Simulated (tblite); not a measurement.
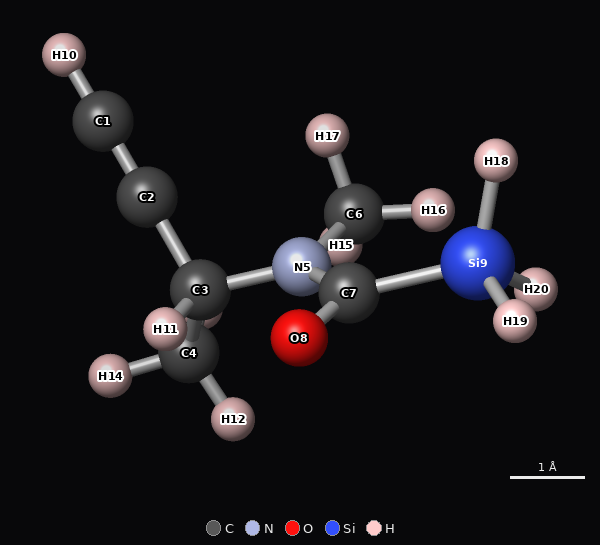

**Figure 1.** The structure as given in the input (ball-and-stick view, seen at a tilt; atoms are numbered from 1 in the order of the input). Bond lengths as drawn: C–C 1.21 to 1.52 Å, C–H 1.06 to 1.13 Å, C–N 1.41 to 1.48 Å, C–O 1.27 Å, C–Si 1.83 Å and H–Si 1.45 to 1.49 Å.

## Geometry relaxation, with input and output: C$_{6}$H$_{11}$NOSi (part 1 of 3)

System: C$_{6}$H$_{11}$NOSi.
Method: GFN2-xTB geometry optimisation, gas phase (tblite 0.8.0).

It belongs to a series of runs on one base structure; here: H on N replaced by CH3.

Input:
```
{"job": {"kind": "relax", "xc": "GFN2-xTB", "basis": "xTB"}, "charge": 0, "multiplicity": 1}
C     -2.877400     0.971100     0.975900
C     -2.062900     0.193200     0.533900
C     -1.067500    -0.764100     0.010200
C     -1.541300    -1.192300    -1.365400
N      0.222100    -0.112900    -0.017900
C      0.291700     1.098400    -0.861900
C      1.353900    -0.588100     0.683400
O      1.219600    -1.631700     1.386300
Si     2.975900     0.253800     0.619700
H     -3.600800     1.652900     1.350300
H     -1.057300    -1.656600     0.646500
H     -0.828800    -1.795700    -1.926300
H     -1.871000    -0.321000    -1.931900
H     -2.440200    -1.825700    -1.191400
H     -0.191300     0.967700    -1.826200
H      1.333300     1.428800    -0.950500
H     -0.220500     1.905300    -0.255200
H      3.043200     1.487800     1.377000
H      4.044500    -0.633600     1.132000
H      3.269700     0.573300    -0.801200
```

The first line tells a small driver script what to run in tblite; the rest is the geometry in Å.

Launched with:
```bash
OMP_NUM_THREADS=1 python <driver script> task.json out
```

The program's output:
```
step      E/eV     max force
  0    -737.11930    4.632
  1    -737.36591    2.755
  2    -737.40532    3.673
  3    -737.46960    1.679
  4    -737.50591    0.505
  5    -737.52609    0.422
  6    -737.54885    0.223
  7    -737.55542    0.243
  8    -737.56618    0.192
  9    -737.57163    0.143
 10    -737.57648    0.147
 11    -737.58057    0.163
 12    -737.58535    0.168
 13    -737.58976    0.144
 14    -737.59364    0.166
 15    -737.59731    0.171
 16    -737.60133    0.176
 17    -737.60473    0.131
 18    -737.60668    0.087
 19    -737.60773    0.088
 20    -737.60878    0.081
 21    -737.61024    0.093
 22    -737.61192    0.116
 23    -737.61346    0.113
 24    -737.61481    0.079
 25    -737.61628    0.110
 26    -737.61793    0.117
 27    -737.61938    0.086
 28    -737.62044    0.069
 29    -737.62128    0.071
 30    -737.62208    0.065
 31    -737.62277    0.052
 32    -737.62322    0.044
 33    -737.62352    0.045
 34    -737.62381    0.036
 35    -737.62410    0.038
 36    -737.62434    0.030
 37    -737.62452    0.026
 38    -737.62469    0.027
 39    -737.62490    0.033
 40    -737.62514    0.038
 41    -737.62543    0.051
 42    -737.62581    0.054
 43    -737.62634    0.065
 44    -737.62700    0.067
 45    -737.62763    0.065
 46    -737.62814    0.054
 47    -737.62862    0.050
 48    -737.62913    0.061
 49    -737.62959    0.057
 50    -737.62993    0.038
 51    -737.63018    0.034
 52    -737.63040    0.032
 53    -737.63063    0.036
 54    -737.63082    0.029
 55    -737.63098    0.031
 56    -737.63113    0.032
 57    -737.63128    0.030
 58    -737.63141    0.027
 59    -737.63154    0.026
 60    -737.63168    0.044
 61    -737.63184    0.047
 62    -737.63200    0.031
 63    -737.63211    0.025
 64    -737.63219    0.023
 65    -737.63230    0.039
 66    -737.63246    0.050
 67    -737.63268    0.042
 68    -737.63286    0.035
 69    -737.63299    0.036
 70    -737.63311    0.033
 71    -737.63327    0.040
 72    -737.63343    0.031
 73    -737.63356    0.025
 74    -737.63364    0.025
 75    -737.63373    0.033
 76    -737.63384    0.035
 77    -737.63399    0.026
 78    -737.63409    0.028
 79    -737.63421    0.030
 80    -737.63436    0.033
 81    -737.63462    0.050
 82    -737.63497    0.055
 83    -737.63531    0.035
 84    -737.63556    0.033
 85    -737.63575    0.039
 86    -737.63599    0.067
 87    -737.63637    0.058
 88    -737.63755    0.041
 89    -737.63801    0.046
 90    -737.63843    0.073
 91    -737.63912    0.052
 92    -737.63969    0.040
 93    -737.64061    0.069
 94    -737.64087    0.049
 95    -737.64128    0.043
 96    -737.64186    0.039
 97    -737.64209    0.032
 98    -737.64243    0.030
 99    -737.64259    0.028
100    -737.64277    0.028
101    -737.64293    0.039
102    -737.64309    0.033
103    -737.64325    0.031
104    -737.64335    0.031
105    -737.64348    0.028
106    -737.64361    0.036
107    -737.64366    0.115
108    -737.64379    0.020
109    -737.64387    0.036
110    -737.64397    0.029
111    -737.64405    0.022
112    -737.64417    0.026
113    -737.64427    0.032
114    -737.64434    0.025
115    -737.64440    0.015
116    -737.64445    0.018
117    -737.64453    0.021
118    -737.64460    0.018
119    -737.64466    0.020
120    -737.64471    0.019
121    -737.64476    0.022
122    -737.64484    0.021
123    -737.64494    0.019
124    -737.64502    0.015
125    -737.64508    0.016
126    -737.64517    0.019
127    -737.64532    0.026
128    -737.64554    0.029
129    -737.64573    0.028
130    -737.64582    0.016
131    -737.64587    0.015
132    -737.64591    0.012
133    -737.64595    0.012
134    -737.64599    0.016
135    -737.64601    0.019
136    -737.64604    0.017
137    -737.64606    0.013
138    -737.64608    0.012
139    -737.64611    0.011
140    -737.64613    0.009
```

Trajectory as extended XYZ (Å, eV, eV/Å), 24 of the 141 frames kept, from step=0 to step=140:
```
20
Properties=species:S:1:pos:R:3:forces:R:3 step=0 energy=-737.11930
C    -2.8774    0.9711    0.9759    0.6990  -0.6500  -0.4040
C    -2.0629    0.1932    0.5339   -0.7260   0.4670   0.6510
C    -1.0675   -0.7641    0.0102   -0.4170   0.4860   0.3420
C    -1.5413   -1.1923   -1.3654   -1.1680  -0.6240  -0.2290
N     0.2221   -0.1129   -0.0179    2.2120   0.0320  -0.0230
C     0.2917    1.0984   -0.8619   -0.0830   0.3560   1.9820
C     1.3539   -0.5881    0.6834   -3.9450  -2.3720   0.5180
O     1.2196   -1.6317    1.3863    0.3470   2.1810  -1.4310
Si    2.9759    0.2538    0.6197    2.1700   0.3410  -0.3470
H    -3.6008    1.6529    1.3503    0.3420  -0.3030  -0.1800
H    -1.0573   -1.6566    0.6465    0.4330   0.2270   0.2210
H    -0.8288   -1.7957   -1.9263    0.1090   0.2360   0.1460
H    -1.8710   -0.3210   -1.9319    0.1220  -0.2130  -0.1820
H    -2.4402   -1.8257   -1.1914    0.4710   0.3570  -0.2940
H    -0.1913    0.9677   -1.8262    0.1450  -0.0360   0.1510
H     1.3333    1.4288   -0.9505   -0.4110  -0.2490  -0.2650
H    -0.2205    1.9053   -0.2552    0.1940  -0.5260  -0.8830
H     3.0432    1.4878    1.3770   -0.2020   0.2600   0.1560
H     4.0445   -0.6336    1.1320   -0.3830   0.1250  -0.1340
H     3.2697    0.5733   -0.8012    0.0920  -0.0950   0.2030
20
Properties=species:S:1:pos:R:3:forces:R:3 step=6 energy=-737.54885
C    -2.8672    0.9646    0.9690    0.1370  -0.1110  -0.0570
C    -2.0588    0.1788    0.5653   -0.0500   0.0750   0.1190
C    -1.0828   -0.7455    0.0126    0.1120  -0.0540  -0.0120
C    -1.5772   -1.2015   -1.3644   -0.0200  -0.0090  -0.0280
N     0.2441   -0.1260   -0.0488   -0.0510   0.1460  -0.0520
C     0.2972    1.1005   -0.7965    0.0150   0.1420  -0.0820
C     1.2865   -0.5967    0.6708    0.1070   0.0530  -0.0470
O     1.1890   -1.6026    1.3592   -0.0940  -0.1280   0.0890
Si    3.0210    0.2587    0.6028   -0.0970   0.0050   0.0210
H    -3.5802    1.6342    1.3397   -0.0800   0.0730   0.0560
H    -1.0056   -1.6183    0.6684    0.1880  -0.0060   0.1060
H    -0.8217   -1.7705   -1.9017    0.0530   0.0100   0.1080
H    -1.8690   -0.3413   -1.9615   -0.0520  -0.0430  -0.0840
H    -2.4498   -1.8294   -1.2161   -0.0730  -0.0440  -0.0810
H    -0.1626    0.9627   -1.7694   -0.1090  -0.0540  -0.1870
H     1.3185    1.4163   -0.9659    0.1070   0.0320   0.0890
H    -0.2368    1.9024   -0.2854   -0.0680   0.0610   0.1290
H     3.0219    1.5029    1.3832   -0.1030  -0.0620  -0.0650
H     4.0309   -0.6478    1.1312   -0.0910  -0.0650  -0.0040
H     3.2972    0.5693   -0.8051    0.1690  -0.0210  -0.0190
20
Properties=species:S:1:pos:R:3:forces:R:3 step=12 energy=-737.58535
C    -2.8601    0.9653    0.9742    0.0430  -0.0400   0.0130
C    -2.0484    0.1720    0.5935   -0.0550   0.0040   0.0040
C    -1.0748   -0.7406    0.0188   -0.0130  -0.0330  -0.0510
C    -1.5807   -1.2079   -1.3577    0.0280  -0.0200   0.0180
N     0.2411   -0.1014   -0.0611   -0.0270  -0.0700  -0.0400
C     0.2922    1.1266   -0.8121    0.0150  -0.0480   0.1120
C     1.2770   -0.5970    0.6554    0.0270   0.1270  -0.1070
O     1.1567   -1.5971    1.3515   -0.0280  -0.0050  -0.0250
Si    3.0102    0.2467    0.5904   -0.0430   0.0180   0.0240
H    -3.5778    1.6321    1.3458   -0.0280   0.0350   0.0420
H    -0.9331   -1.6033    0.6863   -0.0470   0.0360  -0.0640
H    -0.8035   -1.7725   -1.8677   -0.0010  -0.0210   0.0130
H    -1.8800   -0.3657   -1.9810    0.0720  -0.0030   0.0610
H    -2.4582   -1.8401   -1.2403    0.0700  -0.0330   0.1020
H    -0.1711    0.9720   -1.7897    0.0840   0.1130   0.0640
H     1.3249    1.4367   -0.9436   -0.0650   0.0520  -0.0610
H    -0.2483    1.9118   -0.2740   -0.0300   0.0330  -0.0980
H     2.9757    1.4920    1.3652   -0.0560  -0.0360  -0.0360
H     3.9907   -0.6756    1.1331   -0.0060  -0.0950   0.0700
H     3.3623    0.5568   -0.7999    0.0600  -0.0140  -0.0420
20
Properties=species:S:1:pos:R:3:forces:R:3 step=18 energy=-737.60668
C    -2.8552    0.9647    0.9964   -0.0160  -0.0080   0.0100
C    -2.0569    0.1636    0.6021    0.0250   0.0090  -0.0500
C    -1.0741   -0.7367    0.0168   -0.0120   0.0500   0.0290
C    -1.5687   -1.2262   -1.3478    0.0030  -0.0010   0.0290
N     0.2332   -0.0859   -0.0872   -0.0020   0.0490   0.0380
C     0.2854    1.1543   -0.8142   -0.0140   0.0270  -0.0380
C     1.2698   -0.5853    0.6209   -0.0050  -0.0240  -0.0070
O     1.1393   -1.5814    1.3245    0.0340   0.0050  -0.0590
Si    3.0086    0.2272    0.5765    0.0470  -0.0150  -0.0240
H    -3.5751    1.6345    1.3681    0.0640  -0.0580   0.0110
H    -0.9087   -1.5971    0.6794   -0.0470   0.0400   0.0330
H    -0.7843   -1.7939   -1.8427   -0.0100  -0.0010  -0.0140
H    -1.8592   -0.3827   -1.9704   -0.0220  -0.0630  -0.0500
H    -2.4350   -1.8671   -1.2083   -0.0110   0.0030  -0.0190
H    -0.1535    1.0271   -1.8045   -0.0140  -0.0110  -0.0260
H     1.3145    1.4789   -0.9394    0.0030   0.0090   0.0450
H    -0.2729    1.9355   -0.2892   -0.0050  -0.0120   0.0160
H     2.9147    1.4738    1.3389    0.0340   0.0180   0.0100
H     3.9369   -0.7276    1.1644   -0.0300   0.0130   0.0400
H     3.4359    0.5350   -0.7972   -0.0220  -0.0290   0.0250
20
Properties=species:S:1:pos:R:3:forces:R:3 step=24 energy=-737.61481
C    -2.8541    0.9556    1.0083   -0.0390   0.0610   0.0240
C    -2.0556    0.1723    0.5852   -0.0240   0.0430   0.0060
C    -1.0723   -0.7246    0.0124   -0.0250   0.0030  -0.0130
C    -1.5637   -1.2388   -1.3432   -0.0010  -0.0190  -0.0530
N     0.2288   -0.0636   -0.0871    0.0160  -0.0350  -0.0520
C     0.2784    1.1737   -0.8177    0.0000   0.0230  -0.0040
C     1.2741   -0.5775    0.5942   -0.0190  -0.0510   0.0380
O     1.1474   -1.5847    1.2827    0.0200  -0.0530  -0.0230
Si    3.0175    0.2195    0.5738    0.0000  -0.0050   0.0030
H    -3.5616    1.6229    1.3969   -0.0560   0.0300   0.0470
H    -0.9223   -1.5702    0.6962    0.0600  -0.0170  -0.0070
H    -0.7790   -1.8070   -1.8339    0.0400  -0.0660   0.0040
H    -1.8604   -0.4177   -1.9907   -0.0190   0.0370  -0.0100
H    -2.4281   -1.8803   -1.1960    0.0000  -0.0230   0.0090
H    -0.1464    1.0463   -1.8153    0.0070  -0.0210   0.0080
H     1.3082    1.5041   -0.9203    0.0060   0.0250   0.0100
H    -0.2924    1.9466   -0.2953   -0.0220   0.0220  -0.0020
H     2.9126    1.4706    1.3284    0.0530   0.0270   0.0000
H     3.9039   -0.7478    1.2057   -0.0040   0.0410  -0.0010
H     3.4600    0.5110   -0.7969    0.0050  -0.0220   0.0190
20
Properties=species:S:1:pos:R:3:forces:R:3 step=30 energy=-737.62208
C    -2.8615    0.9656    1.0254    0.0340  -0.0190  -0.0130
C    -2.0648    0.1965    0.5705   -0.0010  -0.0130   0.0190
C    -1.0793   -0.7080    0.0037    0.0280  -0.0220  -0.0300
C    -1.5595   -1.2545   -1.3471   -0.0130   0.0040   0.0080
N     0.2273   -0.0544   -0.0983   -0.0110   0.0170   0.0290
C     0.2742    1.1921   -0.8176    0.0110  -0.0300   0.0280
C     1.2730   -0.5831    0.5749    0.0140   0.0370  -0.0410
O     1.1560   -1.6123    1.2314   -0.0560  -0.0160  -0.0280
Si    3.0188    0.2156    0.5765   -0.0430   0.0130   0.0460
H    -3.5680    1.6200    1.4401   -0.0240   0.0140   0.0020
H    -0.9180   -1.5440    0.6994   -0.0290   0.0010  -0.0160
H    -0.7696   -1.8355   -1.8204   -0.0150   0.0350   0.0440
H    -1.8632   -0.4480   -2.0124    0.0320  -0.0130   0.0070
H    -2.4196   -1.9001   -1.1878    0.0000  -0.0020   0.0060
H    -0.1346    1.0570   -1.8215    0.0310   0.0210   0.0060
H     1.3019    1.5373   -0.8984   -0.0140   0.0050  -0.0070
H    -0.3167    1.9568   -0.3025    0.0010  -0.0370  -0.0090
H     2.9380    1.4792    1.3167    0.0110   0.0010  -0.0280
H     3.8786   -0.7486    1.2446    0.0320   0.0100  -0.0010
H     3.4820    0.4790   -0.7899    0.0100  -0.0080  -0.0210
20
Properties=species:S:1:pos:R:3:forces:R:3 step=37 energy=-737.62452
C    -2.8600    0.9691    1.0328   -0.0030  -0.0090  -0.0020
C    -2.0670    0.2002    0.5714   -0.0110  -0.0040   0.0000
C    -1.0826   -0.7028    0.0015    0.0070   0.0050   0.0050
C    -1.5591   -1.2589   -1.3453    0.0080   0.0080   0.0210
N     0.2228   -0.0462   -0.0987    0.0050  -0.0110  -0.0080
C     0.2736    1.1992   -0.8167   -0.0040   0.0010   0.0120
C     1.2692   -0.5865    0.5620    0.0070  -0.0070  -0.0030
O     1.1454   -1.6290    1.1964    0.0200  -0.0150   0.0070
Si    3.0153    0.2134    0.5812   -0.0070  -0.0020  -0.0010
H    -3.5708    1.6165    1.4524   -0.0010   0.0090  -0.0060
H    -0.9248   -1.5388    0.6980    0.0040   0.0090  -0.0060
H    -0.7620   -1.8425   -1.8014   -0.0190   0.0090  -0.0010
H    -1.8560   -0.4599   -2.0220    0.0170  -0.0150   0.0110
H    -2.4178   -1.9056   -1.1811    0.0050   0.0170  -0.0190
H    -0.1183    1.0682   -1.8278    0.0060  -0.0040   0.0040
H     1.2990    1.5537   -0.8858   -0.0020  -0.0070   0.0230
H    -0.3305    1.9543   -0.3055   -0.0120   0.0190  -0.0130
H     2.9484    1.4888    1.3013   -0.0190  -0.0010  -0.0150
H     3.8783   -0.7414    1.2598    0.0070   0.0050   0.0070
H     3.4917    0.4589   -0.7852   -0.0070  -0.0080  -0.0160
20
Properties=species:S:1:pos:R:3:forces:R:3 step=43 energy=-737.62634
C    -2.8649    0.9676    1.0377   -0.0170   0.0200  -0.0020
C    -2.0714    0.1994    0.5760    0.0110   0.0160  -0.0110
C    -1.0834   -0.7006    0.0059   -0.0420   0.0080   0.0280
C    -1.5552   -1.2578   -1.3400   -0.0050  -0.0010  -0.0150
N     0.2208   -0.0444   -0.0951   -0.0180   0.0180   0.0400
C     0.2713    1.2037   -0.8084    0.0170   0.0110  -0.0150
C     1.2712   -0.5967    0.5513   -0.0190  -0.0130   0.0110
O     1.1511   -1.6509    1.1676    0.0070   0.0180  -0.0130
Si    3.0130    0.2084    0.5788    0.0420   0.0040  -0.0490
H    -3.5747    1.6213    1.4518    0.0180  -0.0260  -0.0120
H    -0.9271   -1.5363    0.7017    0.0140  -0.0140   0.0100
H    -0.7587   -1.8477   -1.7855    0.0100  -0.0340  -0.0210
H    -1.8382   -0.4630   -2.0254    0.0070   0.0470  -0.0050
H    -2.4215   -1.8948   -1.1853   -0.0120  -0.0150   0.0080
H    -0.0954    1.0744   -1.8294    0.0110  -0.0300  -0.0010
H     1.2955    1.5629   -0.8519    0.0250   0.0270   0.0030
H    -0.3491    1.9600   -0.3177   -0.0060  -0.0460   0.0370
H     2.9354    1.4971    1.2723   -0.0170   0.0090   0.0030
H     3.8868   -0.7246    1.2757   -0.0220   0.0110   0.0010
H     3.4892    0.4329   -0.7926   -0.0050  -0.0100   0.0040
20
Properties=species:S:1:pos:R:3:forces:R:3 step=49 energy=-737.62959
C    -2.8747    0.9698    1.0360    0.0120   0.0030  -0.0160
C    -2.0779    0.2016    0.5803   -0.0050  -0.0170   0.0010
C    -1.0890   -0.6998    0.0175    0.0520  -0.0040  -0.0220
C    -1.5495   -1.2518   -1.3361    0.0010  -0.0030  -0.0060
N     0.2150   -0.0386   -0.0715    0.0380  -0.0100  -0.0080
C     0.2755    1.2058   -0.7918   -0.0120  -0.0180   0.0180
C     1.2742   -0.6114    0.5405    0.0360  -0.0050  -0.0020
O     1.1648   -1.6828    1.1271   -0.0120  -0.0050   0.0160
Si    3.0132    0.2063    0.5613   -0.0310   0.0060   0.0120
H    -3.5830    1.6265    1.4438   -0.0260   0.0110   0.0120
H    -0.9298   -1.5385    0.7101   -0.0230   0.0060   0.0050
H    -0.7608   -1.8624   -1.7706    0.0020   0.0160   0.0070
H    -1.8031   -0.4478   -2.0238    0.0000  -0.0040   0.0030
H    -2.4304   -1.8728   -1.1948   -0.0120   0.0170   0.0080
H    -0.0495    1.0631   -1.8259    0.0120   0.0050   0.0150
H     1.2952    1.5842   -0.7976   -0.0410   0.0040   0.0060
H    -0.3783    1.9457   -0.3209   -0.0020  -0.0040  -0.0120
H     2.9064    1.5109    1.2247    0.0140  -0.0050  -0.0170
H     3.8956   -0.6889    1.2960   -0.0280   0.0020  -0.0140
H     3.4810    0.3914   -0.8170    0.0220   0.0030  -0.0070
20
Properties=species:S:1:pos:R:3:forces:R:3 step=55 energy=-737.63098
C    -2.8767    0.9735    1.0328    0.0010  -0.0080  -0.0020
C    -2.0801    0.2025    0.5811    0.0120   0.0140  -0.0010
C    -1.0866   -0.6971    0.0214   -0.0060  -0.0100  -0.0020
C    -1.5445   -1.2498   -1.3330   -0.0030   0.0070   0.0050
N     0.2178   -0.0383   -0.0636   -0.0180  -0.0050  -0.0130
C     0.2743    1.2076   -0.7806   -0.0010  -0.0020   0.0040
C     1.2798   -0.6238    0.5309   -0.0120   0.0200   0.0000
O     1.1701   -1.7022    1.1037    0.0140  -0.0010   0.0120
Si    3.0108    0.2056    0.5493   -0.0090  -0.0060   0.0100
H    -3.5896    1.6239    1.4446   -0.0060   0.0000  -0.0070
H    -0.9363   -1.5348    0.7166    0.0030  -0.0070  -0.0010
H    -0.7584   -1.8701   -1.7582   -0.0160   0.0050   0.0030
H    -1.7838   -0.4459   -2.0258    0.0040   0.0000   0.0010
H    -2.4356   -1.8568   -1.1934    0.0090   0.0030  -0.0030
H    -0.0198    1.0625   -1.8232   -0.0060  -0.0010  -0.0050
H     1.2843    1.6072   -0.7617    0.0130   0.0030   0.0110
H    -0.4026    1.9357   -0.3256   -0.0250  -0.0110  -0.0010
H     2.8961    1.5200    1.1900    0.0160   0.0110  -0.0080
H     3.8836   -0.6744    1.3087    0.0160  -0.0240   0.0110
H     3.4920    0.3652   -0.8268    0.0130   0.0100  -0.0140
20
Properties=species:S:1:pos:R:3:forces:R:3 step=61 energy=-737.63184
C    -2.8785    0.9730    1.0270   -0.0080  -0.0010   0.0060
C    -2.0751    0.2049    0.5822   -0.0110  -0.0130   0.0070
C    -1.0852   -0.7002    0.0235   -0.0260   0.0050   0.0100
C    -1.5464   -1.2440   -1.3327    0.0020  -0.0030   0.0030
N     0.2199   -0.0451   -0.0631   -0.0030   0.0040   0.0060
C     0.2721    1.2026   -0.7761   -0.0030   0.0110  -0.0120
C     1.2822   -0.6239    0.5360    0.0010  -0.0060   0.0000
O     1.1772   -1.7008    1.1131   -0.0050   0.0110   0.0040
Si    3.0129    0.2053    0.5469    0.0440   0.0070  -0.0140
H    -3.5958    1.6226    1.4338    0.0140  -0.0090  -0.0130
H    -0.9399   -1.5406    0.7167    0.0080   0.0060  -0.0050
H    -0.7646   -1.8679   -1.7590    0.0020  -0.0110  -0.0090
H    -1.7776   -0.4358   -2.0230   -0.0080  -0.0010   0.0040
H    -2.4410   -1.8459   -1.1959   -0.0070   0.0030  -0.0060
H    -0.0132    1.0577   -1.8212    0.0140  -0.0010  -0.0100
H     1.2789    1.6103   -0.7458   -0.0070   0.0110   0.0030
H    -0.4185    1.9211   -0.3262   -0.0040   0.0010   0.0050
H     2.9058    1.5272    1.1754    0.0120  -0.0110   0.0030
H     3.8861   -0.6770    1.3068   -0.0070   0.0070  -0.0070
H     3.4956    0.3672   -0.8313   -0.0100  -0.0110   0.0230
```

Run time: the GFN2-xTB geometry optimisation behind this (20 atoms in its input) took 2 s (wall time) on one thread of Arm Neoverse N1, with a peak memory of 0.18 GiB. The host was shared with other jobs, which can slow a run.
